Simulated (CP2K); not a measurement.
# Cyanoallene: bond lengths and angles

Cyanoallene (C₄H₃N), its geometry optimised with PBE in CP2K. Hydrogen atoms carry no label.

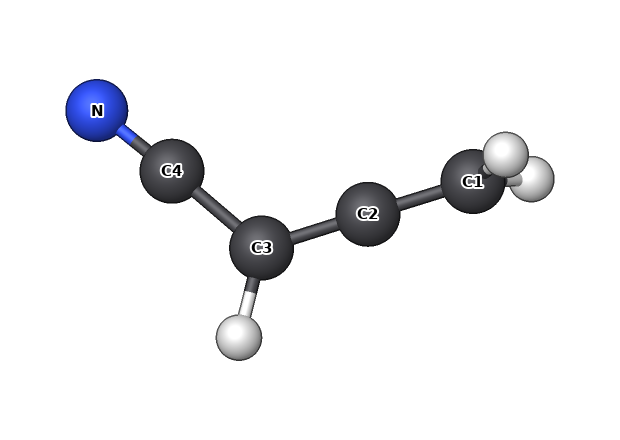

All atoms other than hydrogen lie in one plane, to within 0.01 Å. Among the bonds without hydrogen the shortest is a C–N bond with 1.167 Å, the longest a C–C bond with 1.426 Å.

| bond | length (Å) |
| --- | --- |
| C1–C2 | 1.302 |
| C2–C3 | 1.321 |
| C3–C4 | 1.426 |
| C4–N | 1.167 |

| angle | degrees |
| --- | --- |
| C1–C2–C3 | 179.7 |
| C2–C3–C4 | 122.4 |
| C3–C4–N | 178.3 |

The run (CP2K, relaxation, PBE, C4H3N, 8 atoms, basis TZV2P-MOLOPT) took 3.9 min on 2 threads of Arm Neoverse V1, shared host.
